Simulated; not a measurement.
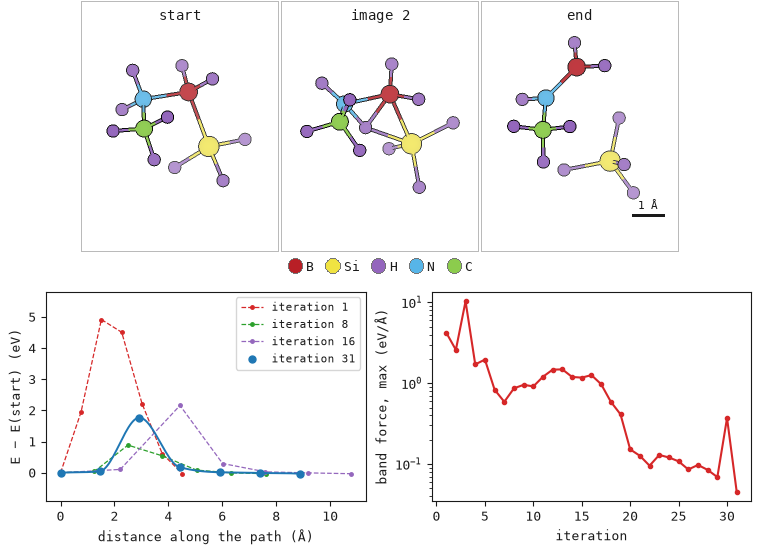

A search for the minimum-energy path of CH10BNSi by the nudged elastic band. Images are numbered from 0 (start) to 6 (end). The plot follows the band through its iterations. A ball-and-stick model, seen from a free direction.

Method: RKS PBE0-D4/def2-SVP.

Input file:
```yaml
crystal:
  periodic: [false, false, false]
  atoms:
    - {symbol: B, position_ang: [-0.877199, -0.145158, 0.678205]}
    - {symbol: Si, position_ang: [0.328903, -1.766378, 0.632680]}
    - {symbol: H, position_ang: [-1.855616, -0.262941, -0.027746]}
    - {symbol: H, position_ang: [-1.174236, 0.109542, 1.826769]}
    - {symbol: H, position_ang: [0.732202, 1.309931, 0.718394]}
    - {symbol: N, position_ang: [-0.088205, 1.163196, 0.135777]}
    - {symbol: C, position_ang: [0.313330, 1.106149, -1.278986]}
    - {symbol: H, position_ang: [0.661774, -2.306660, -0.727083]}
    - {symbol: H, position_ang: [1.675110, -1.487137, 1.246047]}
    - {symbol: H, position_ang: [-0.240446, -2.913779, 1.397295]}
    - {symbol: H, position_ang: [-0.689788, 1.968746, 0.284833]}
    - {symbol: H, position_ang: [0.991972, 0.265458, -1.414773]}
    - {symbol: H, position_ang: [-0.577547, 0.927978, -1.878601]}
    - {symbol: H, position_ang: [0.799646, 2.031154, -1.592911]}
basis:
  gaussian: {orbitals: def2-SVP}
hamiltonian: {xc: pbe0, dispersion: d4}
neb:
  images: 5
  climbing: true
  max_iterations: 40
  initial_path: idpp
  final_atoms:
    - {symbol: B, position_ang: [-1.760587, 0.345589, 0.169261]}
    - {symbol: Si, position_ang: [1.261137, -1.599239, 1.059644]}
    - {symbol: H, position_ang: [-2.218343, -0.355952, -0.687548]}
    - {symbol: H, position_ang: [-2.232332, 0.404916, 1.267620]}
    - {symbol: H, position_ang: [1.891452, -0.264590, 1.230246]}
    - {symbol: N, position_ang: [-0.644918, 1.112499, -0.118776]}
    - {symbol: C, position_ang: [0.057364, 1.187330, -1.378679]}
    - {symbol: H, position_ang: [0.904261, -1.799123, -0.366866]}
    - {symbol: H, position_ang: [2.232517, -2.646112, 1.471652]}
    - {symbol: H, position_ang: [0.047913, -1.693195, 1.907476]}
    - {symbol: H, position_ang: [-0.257506, 1.705023, 0.599616]}
    - {symbol: H, position_ang: [-0.412365, 0.505634, -2.087317]}
    - {symbol: H, position_ang: [0.023830, 2.197965, -1.796888]}
    - {symbol: H, position_ang: [1.107476, 0.899353, -1.269539]}
```

Launched with:
```bash
dft run in.yaml --threads 4 --pin off --events-out ev --progress --plain --max-ram 9574MiB
```

Question: How did the profile develop, and is the result final?

Answer: The run is converged, with reservations. The band converged in 31 iterations. The largest component of the band force went from 4.2 to 0.045 eV/Å. The climbing image converged on the top of the path. The largest force component is 0.38 eV/Å at the start and 0.37 eV/Å at the end; unless such forces sit on atoms held in place, that end is no minimum, and the barrier measured from it can be far off. The first iteration put the highest image at 4.92 eV. Forward barrier 1.77 eV, backward barrier 1.80 eV, with image 2 at the top; the reaction energy is −0.03 eV.

The run took 4.4 min on 4 threads of Arm Neoverse V1, with other jobs on the host.
